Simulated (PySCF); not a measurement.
## C6HF2N: NMR shielding calculation

- system: C6HF2N, SMILES N#CC#CC#CC(F)F
- method: GIAO PBE0/3-21G NMR shielding, non-relativistic, gas phase (PySCF 2.14.0)

The geometry comes from this level: GFN2-xTB. It belongs to a series of runs on one base structure; here: PBE0/3-21G; guess vsap; level_shift 0.1. Figures and captions count atoms from 1; the log counts them from 0 in places.

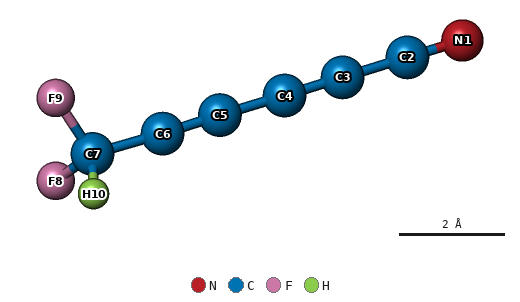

Figure 1. The structure as given in the input (ball-and-stick view, seen at an oblique angle; atoms are numbered from 1 in the order of the input). Bond lengths as drawn: C–C 1.21 to 1.45 Å, C–F 1.36 Å, C–H 1.11 Å and C–N 1.15 Å.

Input
```
{"job": {"kind": "nmr", "xc": "PBE0", "basis": "3-21G", "pop": false, "scf": {"guess": "vsap", "level_shift": 0.1}}, "charge": 0, "multiplicity": 1}
N      4.989877     0.978410    -0.191890
C      3.867282     0.752732    -0.085925
C      2.543218     0.485393     0.039839
C      1.357578     0.240765     0.156318
C      0.039454    -0.017736     0.275674
C     -1.136066    -0.272816     0.398743
C     -2.559642    -0.531822     0.513168
F     -3.123535    -0.715106    -0.706478
F     -3.203582     0.515967     1.084692
H     -2.765702    -1.431132     1.122096
```

The first line tells a small driver script what to run in PySCF; the rest is the geometry in Å.

Run as:
```bash
OMP_NUM_THREADS=1 python <driver script> task.json out
```

Log
```
final grid: 106824 points
cycle   1  E = -480.1610687659  dE = -1.585e-01  |g| = 8.188e-01  |ddm| = 3.493e+00
cycle   2  E = -479.9748407814  dE =  1.862e-01  |g| = 1.221e+00  |ddm| = 3.596e+00
cycle   3  E = -480.3267798765  dE = -3.519e-01  |g| = 1.808e-01  |ddm| = 2.265e+00
cycle   4  E = -480.3372372388  dE = -1.046e-02  |g| = 4.840e-02  |ddm| = 3.030e-01
cycle   5  E = -480.3377034763  dE = -4.662e-04  |g| = 2.018e-02  |ddm| = 8.998e-02
cycle   6  E = -480.3377934768  dE = -9.000e-05  |g| = 7.345e-03  |ddm| = 7.496e-02
cycle   7  E = -480.3378042711  dE = -1.079e-05  |g| = 2.405e-03  |ddm| = 2.459e-02
cycle   8  E = -480.3378052878  dE = -1.017e-06  |g| = 1.156e-03  |ddm| = 1.183e-02
cycle   9  E = -480.3378056168  dE = -3.290e-07  |g| = 2.917e-04  |ddm| = 4.220e-03
cycle  10  E = -480.3378056389  dE = -2.206e-08  |g| = 1.292e-04  |ddm| = 1.105e-03
cycle  11  E = -480.3378056436  dE = -4.740e-09  |g| = 2.569e-05  |ddm| = 3.100e-04
cycle  12  E = -480.3378056439  dE = -3.105e-10  |g| = 7.631e-06  |ddm| = 8.144e-05
level shift removed, Fock matrix diagonalised once more
converged SCF energy = -480.3378056439

GIAO shielding tensors (ppm)
atom      isotropic    diamagn.    paramagn.     s11        s22        s33       span
  0 N        6.581     353.909    -347.327   -155.531   -152.928    328.202    483.733
  1 C      110.663     229.184    -118.521     21.960     22.018    288.011    266.051
  2 C      148.334     276.896    -128.563     86.236     87.760    271.006    184.770
  3 C      146.138     281.087    -134.949     73.149     73.427    291.839    218.689
  4 C      135.111     264.513    -129.401     75.304     75.855    254.174    178.870
  5 C      141.731     300.164    -158.434     59.610     60.314    305.269    245.659
  6 C      108.945     217.314    -108.369     87.690    109.251    129.894     42.205
  7 F      336.593     463.465    -126.872    239.328    350.178    420.272    180.944
  8 F      336.591     461.264    -124.673    239.317    350.187    420.269    180.952
  9 H       26.225      22.161       4.064     23.227     24.121     31.328      8.100
```

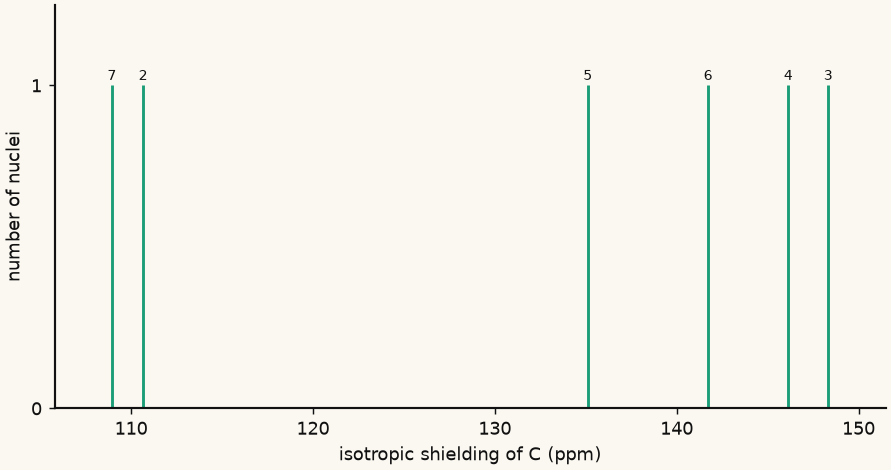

Figure 2. Isotropic shieldings of the carbon nuclei in this fixed geometry, labelled by atom number; shielding grows to the right, so chemical shift grows to the left. The least shielded is C7 (108.9 ppm), the most shielded C3 (148.3 ppm).

Results in brief

```json
{"quantity": "outcome", "value": "converged"}
{"quantity": "total energy", "value": "−480.337806 hartree"}
{"quantity": "HOMO", "value": "−8.52 eV"}
{"quantity": "LUMO", "value": "−2.66 eV"}
{"quantity": "dipole moment", "value": "2.74 D"}
{"quantity": "isotropic shielding, N", "value": "6.6 ppm"}
{"quantity": "isotropic shielding, C", "value": "108.9 to 148.3 ppm"}
{"quantity": "isotropic shielding, F", "value": "336.6 ppm"}
{"quantity": "isotropic shielding, H", "value": "26.2 ppm"}
{"quantity": "hardware", "value": "1 CPU thread, shared host"}
{"quantity": "wall time", "value": "6.2 s"}
{"quantity": "peak memory", "value": "0.43 GiB"}
```

Settings chosen away from the usual ones: PBE0/3-21G; guess vsap; level_shift 0.1.

Hardware: one thread of Arm Neoverse V1. The machine was shared with other jobs.
